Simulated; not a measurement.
# GeSe2 monolayer (2H): modes against uniaxial strain along the armchair direction, normal to a, with the width clamped

Aim: how do the optical modes of GeSe2 monolayer (2H) shift and split under this strain?

Main program and level: unnamed code; DFT PBE, scalar-relativistic, plane waves, PAW; PAW set soft_1.

## Step 1: Starting point

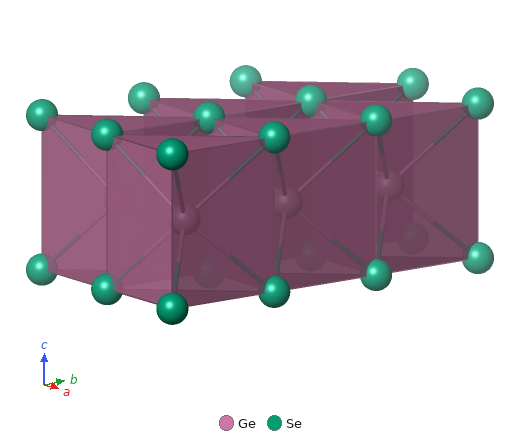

The cell as given, slightly off an axis (germanium pink, selenium teal). 2×3×1 cells are drawn. Some periodic images of atoms are drawn too.

The cell holds 3 atoms: 1 Ge and 2 Se. Its edges and angles: a = 3.600 Å, b = 3.600 Å, c = 30.460 Å, α = 90.0°, β = 90.0°, γ = 120.0°. Vacuum lies along c. The height across the vacuum is the one that the program set for its solve, not the one typed.

Structure file:

```cif
data_structure
_symmetry_space_group_name_H-M 'P 1'
_symmetry_Int_Tables_number 1
_cell_length_a 3.6000
_cell_length_b 3.6000
_cell_length_c 30.4600
_cell_angle_alpha 90.000
_cell_angle_beta 90.000
_cell_angle_gamma 120.000
_cell_volume 341.87
loop_
_atom_site_label
_atom_site_type_symbol
_atom_site_fract_x
_atom_site_fract_y
_atom_site_fract_z
_atom_site_occupancy
Ge1 Ge 0.33333 0.66667 0.32830 1
Se2 Se 0.66667 0.33333 0.38296 1
Se3 Se 0.66667 0.33333 0.27364 1
```

## Step 2: Relaxation

The cell and atoms are relaxed, since residual forces and stress would shift the frequencies. The program lengthens the typed cell of 20.0 Å along the normal to 30.5 Å, as its cut-off of the electrostatics needs, and moves no atom.

input.yaml

```yaml
crystal:
  lattice:
    - [3.6, 0.0, 0.0]
    - [-1.8, 3.11769, 0.0]
    - [0.0, 0.0, 20.0]
  atoms:
    - { symbol: Ge, position: [0.333333, 0.666667, 0.5] }
    - { symbol: Se, position: [0.666667, 0.333333, 0.58325] }
    - { symbol: Se, position: [0.666667, 0.333333, 0.41675] }
  periodic: [true, true, false]
kpoints:
  mp_grid: { grid: [15, 15, 1] }
hamiltonian:
  xc: pbe
  pseudopotentials: { kind: paw, paw: { folder: soft_1 } }
scf:
  occupations: { method: gaussian, width: 0.1 }
output:
  forces: true
  stress: true
  eigenvalues: true
  write_density: true
  write_potential: true
  elf: true
  volumetric_format: npy
relax:
  adjacent_minimum: "off"
  f_tol: 0.005
  max_steps: 80
  cell: { stress_2d_tol: 0.02 }
```

Started as:

```
$ dft run input.yaml --threads 4 --pin off --max-ram 16384MiB --backend cpu --events-out ev --progress --plain --runs-dir out
```

Numbers of over 12 decimals in the logs are rounded to 6 here.

The program printed:

```text
Warning: crystal.periodic: the lattice vector that does not repeat stood 0.000° off the slab's normal, 20.000 Å along it as the deck builds it. The run solves the slab on a vector along the normal, 30.460 Å long, with every atom where it was (on the deck's vector they left 16.67 Å outside them, and the widest stretch free of ions among them is 1.67 Å). A fractional position that the run reports is one of the run's ce [...]
Warning: the atoms were moved onto the symmetric positions of the space group found under crystal.symmetry.tolerance 1.0e-5 (fractional; no operation is sought that the atoms, as they stand in a round, miss by more than twice it, and no atom is moved by as much as it), and the run uses the moved positions. Before a round's move an operation carried an atom to 4.80e-6 Å from where it should land, the largest such dist [...]
crystal.periodic: the lattice vector that does not repeat stood 0.000° off the slab's normal, 20.000 Å along it as the deck builds it. The run solves the slab on a vector along the normal, 30.460 Å long, with every atom where it was (on the deck's vector they left 16.67 Å outside them, and the widest stretch free of ions among them is 1.67 Å). A fractional position that the run reports is one of the run's cell, which [...]
Engine: dft, aarch64-unknown-linux-gnu
Pseudopotentials: kind: paw
Pseudopotential: Ge, paw, valence charge 14, recommended cutoff 420 eV (normal), soft_1/Ge.paw
Pseudopotential: Se, paw, valence charge 16, recommended cutoff 420 eV (normal), soft_1/Se.paw
Functional definition: PBE
  parameter kappa = 0.804
  parameter beta = 0.066725
  exchange = pbe_x(kappa = kappa, mu = beta*pi^2/3)
  correlation = pbe_c(beta = beta)
Crystal: 3 atoms, lattice volume = 341.873 Å³
Basis set: ecut = 420 eV, 6569 PW (Γ), exchange–correlation on 50×50×432 points (8 copies of the dense FFT grid, shifted against one another)
Bands: 28, of which v1, the nominal top of the filled ones, is band 23 counted from 1 (22 counted from 0)
Symmetry: 12 space group operations
Space group: P-6m2 (ITA 187), of the structure as read, at distance tolerance 7.0e-5 Å
k-points: 27 of 225 (time reversal used)
Non-local potential: Ge, projectors of the file, l = 0: 2, l = 1: 2, l = 2: 3, l = 3: 1
Non-local potential: Se, projectors of the file, l = 0: 2, l = 1: 2, l = 2: 3, l = 3: 1
PAW form: soft (Blöchl's): semilocal exchange-correlation on the pseudo side does not see the compensation charge
PAW one-centre angular grid: Ge, 590 points (default); XC on 64 Gauss nodes
PAW one-centre angular grid: Se, 590 points (default); XC on 64 Gauss nodes
Initial density: superposition of atomic densities (neutral atoms: chi_scale 0, normalization atom)
Initial wavefunctions: pseudopotential atomic-orbital guess
Functional: x = pbe(κ = 0.804, μ = 0.219515), c = pbe(β = 0.066725)
iter 1 solved again at ethr=1.39e-3 eV; its pass at ethr=3.10e-3 eV (dr2=6.40e-1 eV) is discarded
SCF iter   1: F=—  HF=-15232.809921 eV  |F-HF|=—  |Δ(HF+E_count)|=         —  Δρ=1.31e-2  dr2=6.43e-1  ethr=1.39e-3  ⟨swp⟩=1.6  Hψ=5492  notcnv=0
preconditioner: auto → LDOS  [metal: Δε(μ)=0.026 eV  Ē_g=9.621 eV  σ=0.100 eV  W_gap=0.15  n_scr=18 (ndim 8)  ℏωp=8.0 eV  f_vac=0.764  D(μ)=1.61/eV (n_scr^D=8)  β→1.0]
SCF iter   2: F=—  HF=-15232.691101 eV  |F-HF|=—  |Δ(HF+E_count)|=   1.19e-1  Δρ=4.21e-3  dr2=1.03e-1  ethr=1.39e-3  ⟨swp⟩=3.8  Hψ=1498  notcnv=0
SCF iter   3: F=—  HF=-15232.662524 eV  |F-HF|=—  |Δ(HF+E_count)|=   2.86e-2  Δρ=8.29e-4  dr2=4.23e-3  ethr=2.23e-4  ⟨swp⟩=3.3  Hψ=1830  notcnv=0  defer=13
SCF iter   4: F=—  HF=-15232.660624 eV  |F-HF|=—  |Δ(HF+E_count)|=   1.90e-3  Δρ=2.63e-4  dr2=2.59e-4  ethr=9.19e-6  ⟨swp⟩=2.8  Hψ=1355  notcnv=0  defer=13
SCF iter   5: F=—  HF=-15232.660461 eV  |F-HF|=—  |Δ(HF+E_count)|=   1.63e-4  Δρ=7.67e-5  dr2=1.72e-5  ethr=5.62e-7  ⟨swp⟩=3.2  Hψ=1399  notcnv=0  defer=13
SCF iter   6: F=—  HF=-15232.660528 eV  |F-HF|=—  |Δ(HF+E_count)|=   6.75e-5  Δρ=2.75e-5  dr2=4.49e-6  ethr=3.75e-8  ⟨swp⟩=3.3  Hψ=1512  notcnv=0  defer=13
SCF iter   7: F=—  HF=-15232.660530 eV  |F-HF|=—  |Δ(HF+E_count)|=   1.69e-6  Δρ=6.61e-6  dr2=1.58e-7  ethr=9.77e-9  ⟨swp⟩=3.8  Hψ=1603  notcnv=0  defer=13
iter 8 did not close the SCF: its close was put off until two iterations running show no level that it waits for move by more than its bar (scf_convergence_deferred on its scf_iter line)
SCF iter   8: F=-15232.660530 eV  HF=-15232.660530 eV  |F-HF|=1.84e-8  |Δ(HF+E_count)|=   7.79e-8  Δρ=1.27e-6  dr2=6.76e-9  ethr=2.17e-10  ⟨swp⟩=19.8  Hψ=6678  notcnv=0
iter 9 did not close the SCF: its close was put off until two iterations running show no level that it waits for move by more than its bar (scf_convergence_deferred on its scf_iter line)
SCF iter   9: F=-15232.660530 eV  HF=-15232.660530 eV  |F-HF|=1.81e-9  |Δ(HF+E_count)|=   2.05e-8  Δρ=2.65e-7  dr2=2.16e-10  ethr=1.47e-11  ⟨swp⟩=8.8  Hψ=5024  notcnv=0
SCF iter  10: F=-15232.660530 eV  HF=-15232.660530 eV  |F-HF|=7.46e-10  |Δ(HF+E_count)|=   1.57e-9  Δρ=8.26e-8  dr2=1.77e-11  ethr=1.00e-12  ⟨swp⟩=7.0  Hψ=4588  notcnv=0
SCF 1 converged in 10 iterations: F = -15232.660530 eV  dr2 = 1.77e-11
  greatest PAW one-centre occupation: 1.000 electrons in one spin orbital (limit 2), on the Se atom at site 1 (counted from 0), in its partial waves of l = 2
relax step   1: F+E_penalty+E_count = -15232.66053001 eV  Δ(F+E_penalty+E_count) = +0.000e0 eV  max|allowed force component| = 1.102e-1 eV/Å  Δτ_max = 0.0000 Å  P = -1.409 N/m  Ω = 341.873 Å³  fix = [c, alpha, beta]  reactions: c -0.000 N/m  (10 SCF iters, dr2 threshold 1.00e-7 eV, accepted)
Crystal: 3 atoms, lattice volume = 327.600 Å³
Basis set: ecut = 420 eV, 6347 PW (Γ), exchange–correlation on 50×50×432 points (8 copies of the dense FFT grid, shifted against one another)
Initial density: handed on by an earlier stage of this run
Initial wavefunctions: those handed on with the density
iter 1 solved again at ethr=2.42e-5 eV; its pass at ethr=3.10e-3 eV (dr2=1.11e-2 eV) is discarded
SCF iter   1: F=—  HF=-15232.663983 eV  |F-HF|=—  |Δ(HF+E_count)|=         —  Δρ=1.55e-3  dr2=1.22e-2  ethr=2.42e-5  ⟨swp⟩=3.0  Hψ=4782  notcnv=0
preconditioner: auto → LDOS  [metal: Δε(μ)=0.037 eV  Ē_g=9.458 eV  σ=0.100 eV  W_gap=0.21  n_scr=18 (ndim 8)  ℏωp=8.2 eV  f_vac=0.761  D(μ)=2.27/eV (n_scr^D=10)  β→1.0]
SCF iter   2: F=—  HF=-15232.661618 eV  |F-HF|=—  |Δ(HF+E_count)|=   2.36e-3  Δρ=9.23e-4  dr2=4.50e-3  ethr=2.42e-5  ⟨swp⟩=2.5  Hψ=1478  notcnv=0
[...]
iter 1 solved again at ethr=8.89e-6 eV; its pass at ethr=3.10e-3 eV (dr2=4.09e-3 eV) is discarded
SCF iter   1: F=—  HF=-15232.678548 eV  |F-HF|=—  |Δ(HF+E_count)|=         —  Δρ=1.04e-3  dr2=4.34e-3  ethr=8.89e-6  ⟨swp⟩=3.0  Hψ=4524  notcnv=0
preconditioner: auto → LDOS  [insulator: Δε(μ)=0.182 eV  Ē_g=9.489 eV  σ=0.100 eV  W_gap=0.80  n_scr=18 (ndim 8)  ℏωp=8.1 eV  f_vac=0.766  D(μ)=1.15/eV (n_scr^D=6)  ε∞_Penn≈1.7  β→1.0]
SCF iter   2: F=—  HF=-15232.678052 eV  |F-HF|=—  |Δ(HF+E_count)|=   4.96e-4  Δρ=5.74e-4  dr2=2.80e-3  ethr=8.89e-6  ⟨swp⟩=2.9  Hψ=1582  notcnv=0
SCF iter   3: F=—  HF=-15232.677425 eV  |F-HF|=—  |Δ(HF+E_count)|=   6.27e-4  Δρ=1.11e-4  dr2=1.24e-4  ethr=6.08e-6  ⟨swp⟩=3.3  Hψ=1443  notcnv=0
SCF iter   4: F=—  HF=-15232.677408 eV  |F-HF|=—  |Δ(HF+E_count)|=   1.70e-5  Δρ=2.64e-5  dr2=2.27e-6  ethr=2.70e-7  ⟨swp⟩=3.2  Hψ=1258  notcnv=0
SCF iter   5: F=—  HF=-15232.677461 eV  |F-HF|=—  |Δ(HF+E_count)|=   5.30e-5  Δρ=9.58e-6  dr2=2.95e-7  ethr=4.94e-9  ⟨swp⟩=3.0  Hψ=1357  notcnv=0
SCF iter   6: F=—  HF=-15232.677461 eV  |F-HF|=—  |Δ(HF+E_count)|=   8.24e-8  Δρ=2.91e-6  dr2=1.97e-8  ethr=6.40e-10  ⟨swp⟩=2.9  Hψ=1263  notcnv=0
SCF iter   7: F=—  HF=-15232.677461 eV  |F-HF|=—  |Δ(HF+E_count)|=   4.55e-8  Δρ=6.34e-7  dr2=1.51e-9  ethr=4.28e-11  ⟨swp⟩=3.4  Hψ=1579  notcnv=0
SCF iter   8: F=—  HF=-15232.677461 eV  |F-HF|=—  |Δ(HF+E_count)|=   2.19e-9  Δρ=1.29e-7  dr2=3.19e-11  ethr=3.28e-12  ⟨swp⟩=2.9  Hψ=1557  notcnv=0
SCF iter   9: F=-15232.677461 eV  HF=-15232.677461 eV  |F-HF|=3.64e-11  |Δ(HF+E_count)|=  6.22e-10  Δρ=2.67e-8  dr2=1.73e-12  ethr=1.00e-12  ⟨swp⟩=11.3  Hψ=4809  notcnv=0
SCF 3 converged in 9 iterations: F = -15232.677461 eV  dr2 = 1.73e-12
relax step   3: F+E_penalty+E_count = -15232.67746098 eV  Δ(F+E_penalty+E_count) = -1.693e-2 eV  max|allowed force component| = 4.911e-2 eV/Å  Δτ_max = 0.0217 Å  P = -0.746 N/m  Ω = 334.954 Å³  energy of the carried Pulay correction = +1.784e-4 eV  fix = [c, alpha, beta]  reactions: c -0.000 N/m  (9 SCF iters, accepted)
[...]
relax step   4: F+E_penalty+E_count = -15232.68160941 eV  Δ(F+E_penalty+E_count) = -4.148e-3 eV  max|allowed force component| = 3.048e-2 eV/Å  Δτ_max = 0.0020 Å  P = +0.212 N/m  Ω = 328.023 Å³  energy of the carried Pulay correction = +3.609e-4 eV  fix = [c, alpha, beta]  reactions: c +0.000 N/m  (6 SCF iters, dr2 threshold 3.00e-7 eV, accepted)
[...]
relax step   5: F+E_penalty+E_count = -15232.68192648 eV  Δ(F+E_penalty+E_count) = -3.171e-4 eV  max|allowed force component| = 2.265e-4 eV/Å  Δτ_max = 0.0019 Å  P = +0.020 N/m  Ω = 329.262 Å³  energy of the carried Pulay correction = +3.280e-4 eV  fix = [c, alpha, beta]  reactions: c +0.000 N/m  (4 SCF iters, dr2 threshold 6.35e-8 eV, accepted)
Basis set: ecut = 420 eV, 6371 PW (Γ), exchange–correlation on 48×48×432 points (8 copies of the dense FFT grid, shifted against one another)
Initial wavefunctions: pseudopotential atomic-orbital guess (no wavefunctions were taken with the density)
iter 1 solved again at ethr=2.68e-7 eV; its pass at ethr=3.10e-3 eV (dr2=1.23e-4 eV) is discarded
SCF iter   1: F=—  HF=-15232.681575 eV  |F-HF|=—  |Δ(HF+E_count)|=         —  Δρ=1.22e-5  dr2=1.64e-7  ethr=2.68e-7  ⟨swp⟩=5.2  Hψ=6887  notcnv=0
preconditioner: auto → LDOS  [insulator: Δε(μ)=0.164 eV  Ē_g=9.570 eV  σ=0.100 eV  W_gap=0.72  n_scr=18 (ndim 8)  ℏωp=8.2 eV  f_vac=0.765  D(μ)=1.00/eV (n_scr^D=6)  ε∞_Penn≈1.7  β→1.0]
SCF iter   2: F=—  HF=-15232.681607 eV  |F-HF|=—  |Δ(HF+E_count)|=   3.17e-5  Δρ=2.70e-6  dr2=5.75e-8  ethr=3.57e-10  ⟨swp⟩=4.0  Hψ=1912  notcnv=0
SCF iter   3: F=—  HF=-15232.681607 eV  |F-HF|=—  |Δ(HF+E_count)|=   1.67e-8  Δρ=1.47e-6  dr2=1.26e-8  ethr=1.25e-10  ⟨swp⟩=2.9  Hψ=1474  notcnv=0
SCF iter   4: F=—  HF=-15232.681607 eV  |F-HF|=—  |Δ(HF+E_count)|=   5.26e-9  Δρ=3.26e-7  dr2=8.67e-10  ethr=2.73e-11  ⟨swp⟩=3.7  Hψ=1722  notcnv=0
SCF iter   5: F=—  HF=-15232.681607 eV  |F-HF|=—  |Δ(HF+E_count)|=   1.36e-9  Δρ=7.01e-8  dr2=1.82e-11  ethr=1.89e-12  ⟨swp⟩=2.6  Hψ=1434  notcnv=0
SCF iter   6: F=-15232.681607 eV  HF=-15232.681607 eV  |F-HF|=2.24e-10  |Δ(HF+E_count)|=  2.26e-10  Δρ=1.74e-8  dr2=1.53e-12  ethr=1.00e-12  ⟨swp⟩=13.3  Hψ=4783  notcnv=0
SCF 6 converged in 6 iterations: F = -15232.681607 eV  dr2 = 1.53e-12
relax step   6: F+E_penalty+E_count = -15232.68160698 eV  Δ(F+E_penalty+E_count) = +3.195e-4 eV  max|allowed force component| = 1.596e-5 eV/Å  Δτ_max = 0.0000 Å  P = +0.019 N/m  Ω = 329.262 Å³  fix = [c, alpha, beta]  reactions: c +0.000 N/m  stress off target by 1.90e-2 N/m on what of the cell is left free  SCF on the basis re-selected at this cell (its energy is not comparable with the rows above)  (6 SCF iters)
basis re-selected at this cell: Δ(F+E_penalty+E_count) = +3.195e-4 eV, ΔP = -0.001 N/m vs the last step (what re-selecting the basis moved, of the pressure what is left beyond the Pulay correction that the steps carried, after the strain that the cell walked since its last selection, with what the two solves' SCF thresholds leave and, on support functions, any second-order correction that the steps lacked; it is no measure of the basis error at this ecutwfc). The dense FFT grid was sized anew with the basis: this SCF ran on 24×24×216 points, the steps before it on 25×25×216, so part of this shift can come from that change (see relax.cell in the input reference). [rest of the remark cut]
SCF converged after 6 iterations
Free energy (F): -15232.681607 eV
Harris-Foulkes:  -15232.681607 eV  (|F-HF|=2.24e-10)
Internal energy: -15232.676623 eV  (E = F + TS)
E sigma→0 (E₀):  -15232.679115 eV
Entropy (-TS):   -0.004984 eV (-1.661 meV/atom)
Fermi energy:    -5.561195 eV
--- Per-component energies (eV) ---
  E_band       = -1542.892112
  E_kinetic    = 311.526149
  E_local      = -111926.378375  (includes V_loc(G=0)·N_el)
  E_nonlocal   = -490.529923
  E_hartree    = 55737.207936
  E_xc         = -240.149657
  E_vxc        = -243.548678  (∫ρ·V_xc dr)
  E_paw        = -6273.761322  (= ΣΔE_a)
  E_vpaw       = -668.376572  (= ΣTr[D̂ρ^β])
  E_aug_tail   = -0.000722  (compensation charges beyond the density's cutoff)
  E_ewald      = 47649.409291
  E_smearing   = -0.004984  (= −TS)
  E_closure    = 0.000000  (closes the sum)
  Σ components = -15232.681607   (vs F -15232.681607, Δ=0.00e0)
--- Forces (eV/Å), atoms counted from 1 ---
  atom   1  Ge    -0.00000000    -0.00000000     0.00000000
  atom   2  Se    -0.00000000    -0.00000000    -0.00001596
  atom   3  Se    -0.00000000    -0.00000000     0.00001596
  max |Σ_I F_I| component: 8.21e-17 eV/Å
--- 2D stress c σ (N/m, compression-positive) ---
        0.019000      -0.000000       0.000000
        0.000000       0.019000       0.000000
        0.000000       0.000000       0.000000
  P = ½ c Tr σ = 0.0190 N/m
--- Band table (eV; the first three rows and the last of 27) ---
  k-point 0: bands = [... 19 lower, -6.0109, -6.0109, -5.0073, -5.0073, -4.9209, -1.6004 (-1.6004°), -1.6004 (-1.6004°), -1.4671, ... 1 higher]
  k-point 1: bands = [... 19 lower, -6.6541, -6.1275, -5.3852, -5.0661, -4.4949, -1.7907 (-1.7907°), -1.4833 (-1.4833°), -1.1867, ... 1 higher]
  k-point 2: bands = [... 19 lower, -7.6796, -6.4218, -6.1862, -5.2250, -4.1726, -2.1001, -1.2141 (-1.2141°), -0.6995, ... 1 higher]
  k-point 26: bands = [... 19 lower, -9.7516, -9.1680, -8.3334, -5.8946, -5.3361, -3.4114, -0.2875, 0.3995, ... 1 higher]
  ° read free of the cell's end (the report's vacuum.weakly_bound_levels)
--- Relaxed structure (5 steps of the walk, 4 accepted, 1 SCFs on fresh bases) ---
  F+E_penalty+E_count = -15232.68160698 eV   max|allowed force component| = 1.596e-5 eV/Å   (the final SCF, on the basis selected at the relaxed cell)
  cell:  # Å, volume = 329.2617 Å³
    - [3.532973, 0.0, 0.0]
    - [-1.766487, 3.059645, 0.0]
    - [0.0, 0.0, 30.46]
  atoms:
    - { symbol: Ge, position: [0.333333, 0.666667, 0.328299] }
    - { symbol: Se, position: [0.666667, 0.333333, 0.383671] }
    - { symbol: Se, position: [0.666667, 0.333333, 0.272928] }
```

It took 49 s on 4 threads of Arm Neoverse V1, shared host; peak memory 0.75 GiB; 3.2 min of CPU time.

The steps of the relaxation:

```csv
step,energy less that of the first step (eV),largest force component (eV/Å),volume (Å³)
1,0.0000,0.1102,341.87
2,-0.0003,0.3988,327.60
3,-0.0169,0.0491,334.95
4,-0.0211,0.0305,328.02
5,-0.0214,0.0002,329.26
6*,-0.0211,0.0000,329.26
```

Relaxation steps marked * repeat the geometry before them on a plane-wave basis chosen anew for their cell, so energy and pressure can jump there. Relaxation step 2 was tried and not accepted.

Forces are held to the 12 operations that the run works with; a distortion that breaks them can't arise in this run.

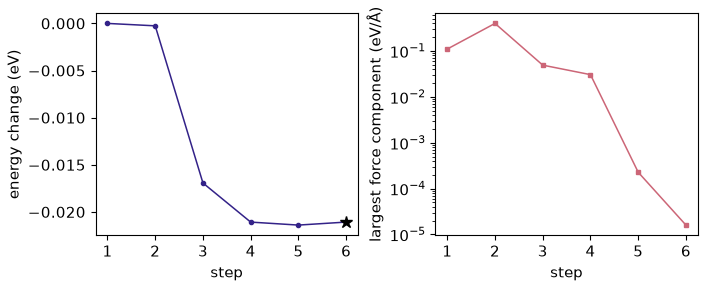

Energy and largest force along the relaxation. Stars mark steps on a basis chosen anew.

```csv
cell as run,before,after,change
a (Å),3.600,3.533,-1.9 %
b (Å),3.600,3.533,-1.9 %
```

The atoms that moved most (Å, along periodic axes as changes of fractional coordinates times the final cell, across vacuum about the mean position):

```
atom     dx     dy      dz  length
 Se2  0.000  0.000   0.022   0.022
 Se3  0.000  0.000  -0.022   0.022
```

The relaxed structure:

```xyz
3
Lattice="3.5330 0.0000 0.0000 -1.7665 3.0596 0.0000 0.0000 0.0000 30.4600" Properties=species:S:1:pos:R:3
Ge    0.0000    2.0398   10.0000
Se    1.7665    1.0199   11.6866
Se    1.7665    1.0199    8.3134
```

This step gave:

| Item | Value |
| --- | --- |
| gap on the k-mesh | 0 eV |
| area per atom | 3.603 Å² |

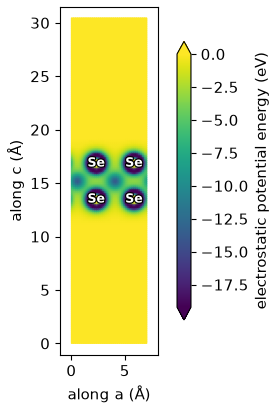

Electrostatic potential energy in the ac plane at fractional y = 0.333, with atoms of Se within 0.2 Å of it. With pseudopotentials it is smooth inside the atoms' cores, unlike the true potential.

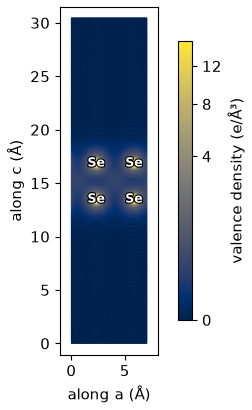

Valence density in the ac plane at fractional y = 0.333, with atoms of Se within 0.2 Å of it. It is the smooth field of the valence electrons, not physical close to the nuclei. The colour scale is stretched toward low values.

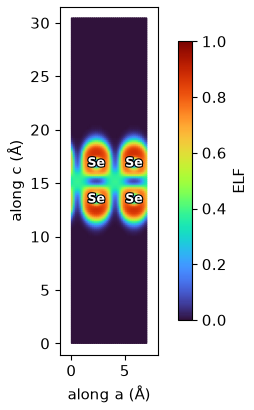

ELF in the ac plane at fractional y = 0.333, with atoms of Se within 0.2 Å of it. It is the smooth field of the valence electrons, not physical close to the nuclei.

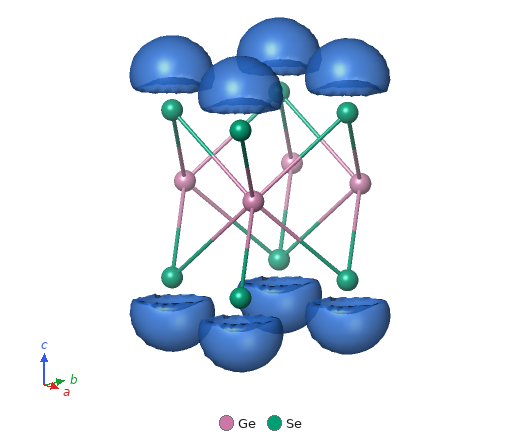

Surface of ELF = 0.8. 2×2×1 cells are drawn.

The relaxation ends with a largest force component of 1.6e-5 eV/Å.

## Step 3: Tight relaxation

Phonons need small forces and stress, so the relaxation is finished with tight tolerances on 15×15×1 k points.

input.yaml

```yaml
crystal:
  lattice:
    - [3.5329731923, 0.0, 0.0]
    - [-1.7664865961, 3.0596445354, 0.0]
    - [0.0, 0.0, 30.46]
  atoms:
    - { symbol: Ge, position: [0.3333333333, 0.6666666667, 0.3282994091] }
    - { symbol: Se, position: [0.6666666667, 0.3333333333, 0.3836711088] }
    - { symbol: Se, position: [0.6666666667, 0.3333333333, 0.2729277093] }
  periodic: [true, true, false]
kpoints:
  mp_grid: { grid: [15, 15, 1] }
hamiltonian:
  xc: pbe
  pseudopotentials: { kind: paw, paw: { folder: soft_1 } }
scf:
  occupations: { method: methfessel_paxton, width: 0.2 }
output:
  forces: true
  stress: true
  eigenvalues: true
relax:
  adjacent_minimum: "off"
  f_tol: 0.001
  max_steps: 60
  cell: { stress_2d_tol: 0.002 }
```

The program printed:

```text
[...]
Crystal: 3 atoms, lattice volume = 329.262 Å³
Basis set: ecut = 420 eV, 6371 PW (Γ), exchange–correlation on 48×48×432 points (8 copies of the dense FFT grid, shifted against one another)
Bands: 28, of which v1, the nominal top of the filled ones, is band 23 counted from 1 (22 counted from 0)
Symmetry: 12 space group operations
[...]
° read free of the cell's end (the report's vacuum.weakly_bound_levels)
--- Relaxed structure (5 steps of the walk, 4 accepted, 1 SCFs on fresh bases) ---
[...]
cell:  # Å, volume = 329.4779 Å³
    - [3.534133, -2.8877031625132568e-11, 0]
    - [-1.767066, 3.060649, 0]
    - [0, 0, 30.46]
  atoms:
    - { symbol: Ge, position: [0.333333, 0.666667, 0.328299] }
    - { symbol: Se, position: [0.666667, 0.333333, 0.383638] }
    - { symbol: Se, position: [0.666667, 0.333333, 0.272961] }
[key lines of the parts left out:]
SCF converged after 8 iterations
Free energy (F): -15232.675111 eV
Fermi energy:    -5.567642 eV
P = ½ c Tr σ = 0.0003 N/m
```

It took 42 s on 4 threads; peak memory 0.72 GiB; 2.7 min of CPU time.

Little changed from the start: no atom moved by 0.005 Å and no cell edge by 0.1 %.

Numbers from this step:

| Property | Result |
| --- | --- |
| area per atom | 3.606 Å² |

The largest force component left is 0.0022 meV/Å, within the tolerances set.

(Part 1 of 2 ends here.)

[Logs are printed without paths, hosts, clocks, repeated set-up lines and the standing remarks that a program may print on its own settings, such as how far it seeks lower states.]

[Hosts, paths, dates, database ids (printed as entryN), source tags and the programs' standing remarks are cut or masked in the printed files.]
